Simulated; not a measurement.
CHOSSi: several calculations on one system

Part 1: Relaxation

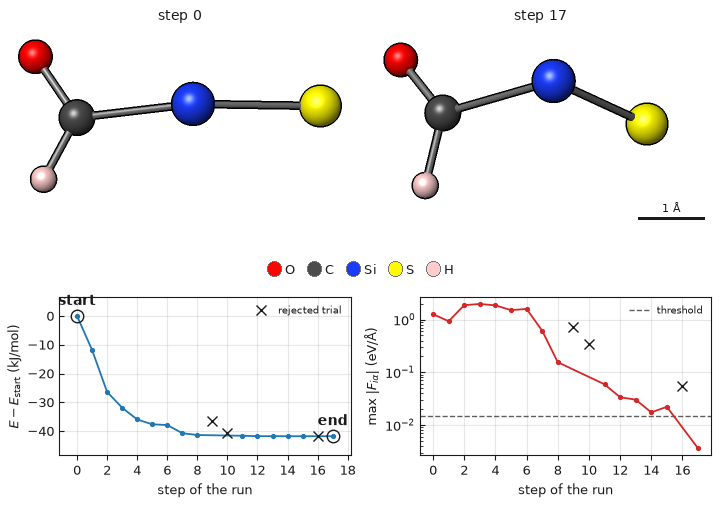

First and last geometry of a relaxation of CHOSSi (multiplicity 2), with the history of the run. The picture is a ball-and-stick view, seen at a tilt.

The run was meant to prepare an end point of a later path (torsion) calculation, from a guessed geometry; whether the relaxed structure still is that end point isn't judged here.

These are results of UKS BLYP-D4/def2-SVP, not measurements. Settings: collinear spin; force threshold 0.015 eV/Å; at most 40 steps.

Question: Did the run converge, and what did it change?

Answer: It converged. Over 14 accepted moves (17 points after the start) the energy falls by 41.8 kJ/mol. Largest force component: 1.3 eV/Å at the start, 0.0036 eV/Å at the end. The line search rejected the trial steps at points 9, 10, 16 of the run, counted from 0. The S atom moves most after the best rigid fit: 0.65 Å. By element the largest moves are S 0.65 Å, Si 0.62 Å, H 0.40 Å, C 0.13 Å, O 0.13 Å. Among the contacts that change: C–Si 1.884 → 2.057 Å, C–H 1.107 → 1.135 Å, S–Si 1.991 → 2.015 Å, C–O 1.218 → 1.205 Å. Among the angles between lasting bonds that change: C–Si–S 146.2° → 99.8°. Among other motions, groups turn about C–Si by about 20°.

Part 2: Relaxation

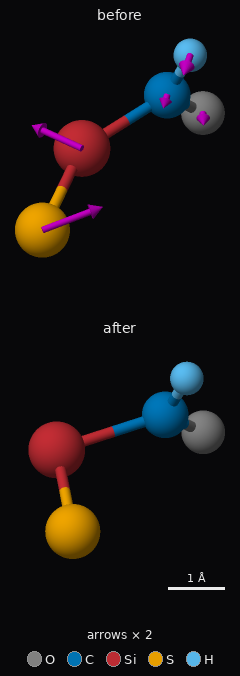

The structure of CHOSSi (multiplicity 2) before (top) and after (bottom) a relaxation, at one scale. The purple arrows give the displacements, magnified 2 times.

A ball-and-stick model, seen from a free direction.

The run was meant to prepare an end point of a later path (torsion) calculation, from a guessed geometry; whether the relaxed structure still is that end point isn't judged here.

Theory: UKS BLYP-D4/def2-SVP.

Input file:
```yaml
crystal:
  periodic: [false, false, false]
  atoms:
    - { symbol: O, position_ang: [0.45855, 0.48627, -1.69601] }
    - { symbol: C, position_ang: [0.104, 0.67795, -0.54674] }
    - { symbol: Si, position_ang: [0.21136, -0.66319, 0.7723] }
    - { symbol: S, position_ang: [1.31073, -1.47654, 2.21914] }
    - { symbol: H, position_ang: [-0.07444, 1.70411, -0.17151] }
magnetization:
  spin_polarized: true
  initial_magnetization: 1
basis:
  gaussian: { orbitals: def2-SVP }
hamiltonian:
  xc: blyp
  dispersion: d4
relax:
  f_tol: 0.015
  max_steps: 40
output:
  orbitals: {}
```

Run as
```bash
dft run input.yaml --threads 1 --pin off --max-ram 2048MiB --backend cpu --events-out ev --progress --plain --runs-dir out
```

**Describe what moved and what it gained.**

The largest move after the best rigid fit is that of S4, 0.58 Å. By element the largest moves are S 0.58 Å, Si 0.56 Å, H 0.25 Å, O 0.15 Å, C 0.14 Å. Near-neighbour distances that change, for instance: C2–Si3 1.884 → 2.057 Å, C2–H5 1.107 → 1.135 Å, Si3–S4 1.991 → 2.015 Å, O1–C2 1.218 → 1.205 Å. Among the angles between lasting bonds that change: C2–Si3–S4 146.2° → 99.7°. After 13 accepted moves (14 points after the start) the energy has fallen by 58.9 kJ/mol. Largest force component: 2 eV/Å at the start, 0.0037 eV/Å at the end. The line search rejected the trial step at point 10 of the run, counted from 0.

Part 3: Path

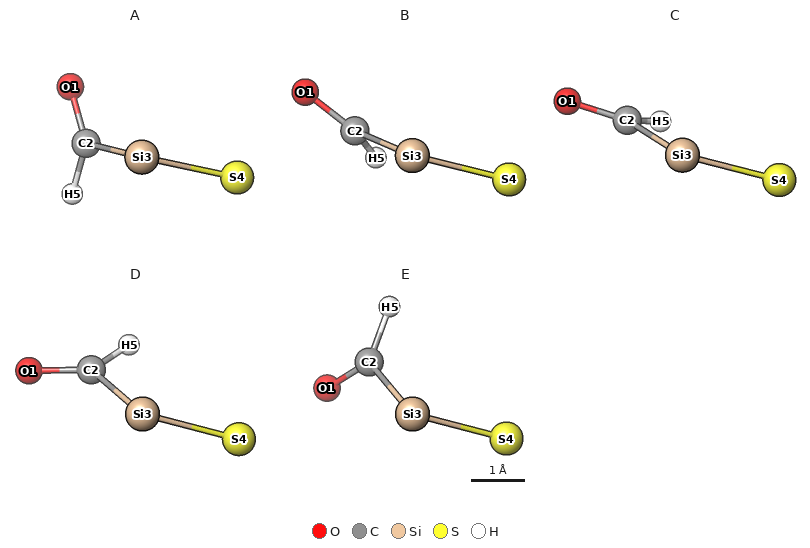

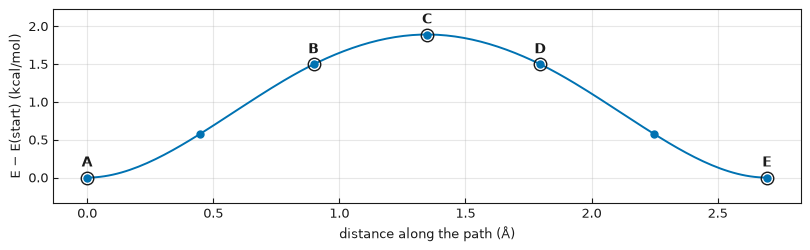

NEB run on CHOSSi (multiplicity 2). Images are numbered from 0 (start) to 6 (end). Frames A to E are images 0, 2, 3, 4, 6. The picture is a ball-and-stick view, seen at a tilt.

Computed with UKS BLYP-D4/def2-SVP. Settings: 5 movable images; climbing image; force threshold 0.03 eV/Å; iteration limit 60; starting path by image-dependent pair potential.

Question: What happens along the path, and what is the barrier?

Answer: The motion is a rotation about the C2–Si3 bond by about 155°. No bond forms or breaks between the ends. Among the angles between lasting bonds that change up to the highest image: C2–Si3–S4 99.8° → 107.1°. The two ends have the same energy, and the highest point, image 3, lies 1.89 kcal/mol above the start. The band converged in 8 iterations. The largest component of the band force went from 1.3 to 0.0092 eV/Å. The climbing image converged on the top of the path. Its vibrational analysis gives one imaginary mode (76i cm⁻¹), as a transition state must have.

Wall time of the runs: BLYP-D4/def2-SVP vibrational analysis, 47 s; BLYP-D4/def2-SVP relaxation (2 runs, 5 atoms), 47 to 56 s each; BLYP-D4/def2-SVP path search (5 atoms), 2 min. They ran on one thread (processor not recorded). Each time covers all that its run computed. The program was a development build.
